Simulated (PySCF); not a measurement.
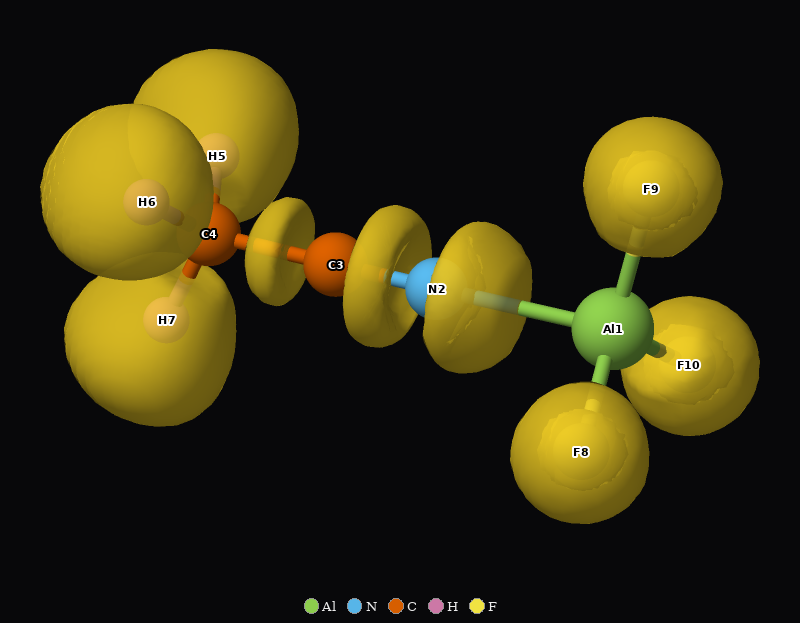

*C2H3AlF3N. Isosurface of the electron localisation function at 0.8 (yellow), seen at a tilt. Core shells and regions of very low density are left out.*

Geometry: PBE0-D3(BJ)/def2-SVP.

Computed with B3LYP/def2-SVPD, SCF density, gas phase in PySCF 2.14.0.

```xyz
10

Al    0.0259   -0.0056   -2.3658
N     0.0336   -0.0028   -0.3732
C     0.0174   -0.0072    0.7761
C    -0.0023   -0.0102    2.2195
H    -1.0421   -0.0644    2.5729
H     0.4641    0.9114    2.5961
H     0.5571   -0.8791    2.5946
F     1.6593   -0.0075   -2.6851
F    -0.7935    1.4120   -2.6684
F    -0.7948   -1.4234   -2.6622
```

> Where are the electrons localised?

The surface consists of one region between bonded C–C atoms (shared pairs), one region between bonded C–N atoms (shared pairs), three regions around hydrogen nuclei, one lobe of the valence shell of N pointing towards Al and three regions wrapped around F (the valence shell of each). Profiles from the grid: C–N (1.15 Å): the ELF peaks at about 0.85 between the atoms: a multiple bond. C–C (1.44 Å): the ELF peaks at about 0.95 between the atoms (a covalent bond).

Cost: the TDDFT B3LYP/def2-SVPD run behind this (10 atoms in its input) took 45 s on one thread of Intel Xeon at 2.7 GHz, with a peak memory of 0.81 GiB. The host was shared, so the time is rough.
